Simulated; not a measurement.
Single-point calculation of InCl₂F (charge +1)

InCl₂F, charge +1, multiplicity 2, computed with PBE/def2-SVP, UKS, core potentials def2-SVP.

The geometry was optimised with PBE/def2-SVP.

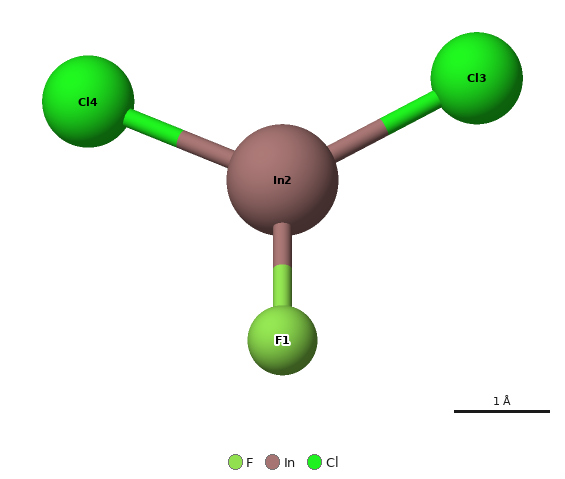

The structure as given in the input (ball-and-stick view, seen at a tilt; atoms are numbered from 1 in the order of the input). Sticks mark near contacts. Bond lengths as drawn: Cl–In 2.34 Å and F–In 1.96 Å.

Summary:

```json
{"quantity": "outcome", "value": "converged"}
{"quantity": "total energy", "value": "−1209.247700 hartree"}
{"quantity": "basis functions", "value": "76"}
{"quantity": "⟨S²⟩", "value": "0.752"}
{"quantity": "SCF solution under orbital rotations", "value": "stable"}
{"quantity": "hardware", "value": "1 thread of Arm Neoverse V2, 112 GiB of memory available, shared host"}
{"quantity": "wall time", "value": "44 s"}
{"quantity": "peak memory", "value": "0.17 GiB"}
```

Input file:
```yaml
crystal:
  periodic: [false, false, false]
  atoms:
    - {symbol: F, position_ang: [0.236627, 1.018684, 1.723383]}
    - {symbol: In, position_ang: [0.020762, 0.016882, 0.048357]}
    - {symbol: Cl, position_ang: [1.218031, -1.973700, -0.213276]}
    - {symbol: Cl, position_ang: [-1.419920, 0.877834, -1.578764]}
basis:
  gaussian:
    orbitals: def2-SVP
total_charge: 1
magnetization:
  spin_polarized: true
  initial_magnetization: 1
hamiltonian:
  xc: {name: PBE}
```

Launched with:
```bash
dft run input.yaml --threads 1 --pin off --max-ram 3480MiB --events-out events.jsonl --progress --plain --runs-dir runs
```

The program's output:
```
Functional definition: PBE
  name "PBE"
  parameter kappa = 0.804
  parameter beta = 0.06672455060314922
  exchange = pbe_x(kappa = kappa, mu = beta*pi^2/3)
  correlation = pbe_c(beta = beta)
854 factors; their error is unknown
mean field evaluation 1: about -32895.2748 eV, gradient 5.2e1 eV
mean field evaluation 2: about -32625.6551 eV, gradient 1.5e2 eV
mean field evaluation 4: about -32894.6797 eV, gradient 3.9e1 eV
mean field evaluation 8: about -32903.6830 eV, gradient 1.3e1 eV
mean field evaluation 16: about -32904.9388 eV, gradient 7.2e0 eV
mean field evaluation 32: about -32905.3062 eV, gradient 3.0e-6 eV
mean field evaluation 64: about -32905.2057 eV, gradient 1.8e-1 eV
mean field evaluation 96: about -32905.1801 eV, gradient 2.5e0 eV
mean field evaluation 128: about -32905.2234 eV, gradient 8.1e-2 eV
mean field evaluation 160: about -32905.2464 eV, gradient 1.7e-1 eV
mean field -32905.30619673 eV, -1209.2476987124 hartree, gradient 2.6e-6 eV, S^2 0.751552; 6 other end points of the search recorded, 0 dependent functions left out
reference -32905.30624286 eV, -1209.2477004073 hartree; 32, 31 occupied and 44, 45 virtual orbitals, 854 factors
Total energy: -32905.30624286 eV, -1209.2477004073 hartree
```
